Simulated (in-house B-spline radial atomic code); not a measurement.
System: Ag¹⁹⁺ in [Ar] 3d10. All runs are linear response, non-relativistic, without spin-orbit coupling, computed with an in-house B-spline radial code. Wanted, and plotted below: the lowest ¹P (full response) and ³P (Tamm-Dancoff) excitations, 3d→4p, by BHandHLYP, HSE06, PBE, PBEsol, RPBE and TDHF, with each method's ionisation threshold.

The ¹P energy runs from 393.3 eV (RPBE) to 407.7 eV (TDHF), the ³P energy from 389.1 eV (RPBE) to 402.8 eV (TDHF). The gap between the two (full singlet less Tamm-Dancoff triplet) is smallest for RPBE (4.21 eV) and largest for BHandHLYP (5.25 eV). The thresholds spread from 858.9 eV to 894.6 eV.

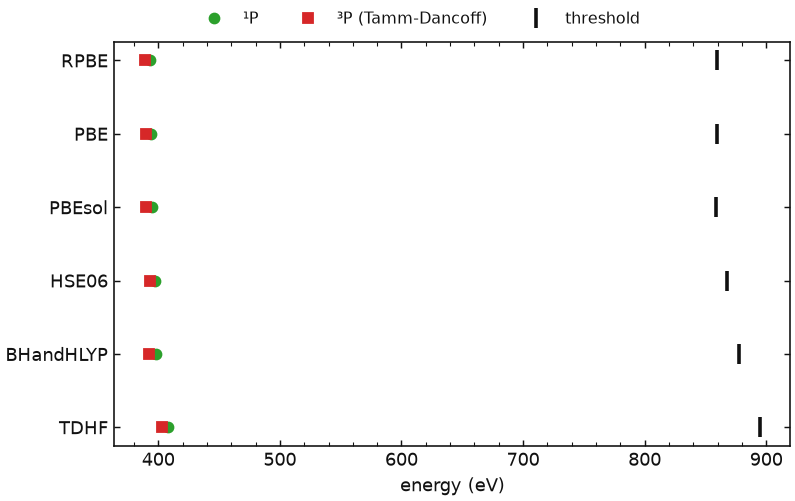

Cost: 6 timed runs behind this needed 0.9 to 1.4 s of wall time each (median 1.1 s), on one thread of Intel Xeon Platinum 8488C (Sapphire Rapids). The hosts were shared, so the times are rough.
